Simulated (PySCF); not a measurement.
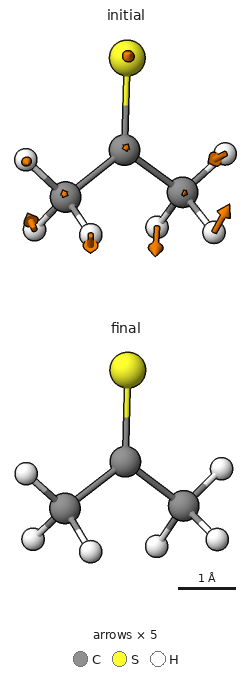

The structure of C₃H₆S before (top) and after (bottom) a relaxation, at one scale. The orange arrows give the displacements, magnified 5 times.

The picture is a ball-and-stick view, seen at a tilt.

The start comes from GFN2-xTB. Its atoms were then displaced at random by about 0.01 Å.

Level of theory: PySCF 2.14.0, density-fitted response routines, PBE0-D3(BJ)/def2-TZVP geometry optimisation, gas phase. 

Question: Describe what moved and what it gained.

Answer: An H atom moves most after the best rigid fit: 0.15 Å. By element the largest moves are H 0.15 Å, S 0.06 Å, C 0.03 Å. Among the contacts that change: C–H 1.061 → 1.096 Å, C–H 1.122 → 1.096 Å, C–C 1.473 → 1.493 Å, C–H 1.105 → 1.087 Å. Among the angles between lasting bonds that change: H–C–H 108.9° → 106.2°, H–C–H 107.0° → 109.7°, C–C–H 109.3° → 111.7°. After 5 geometry steps the energy has fallen by 1.83 kcal/mol.

Cost: the PBE0-D3(BJ)/def2-TZVP geometry optimisation behind this (10 atoms in its input) took 41 s of wall time on one thread of Arm Neoverse V2, with a peak memory of 0.73 GiB. The host was shared, so the time is rough.
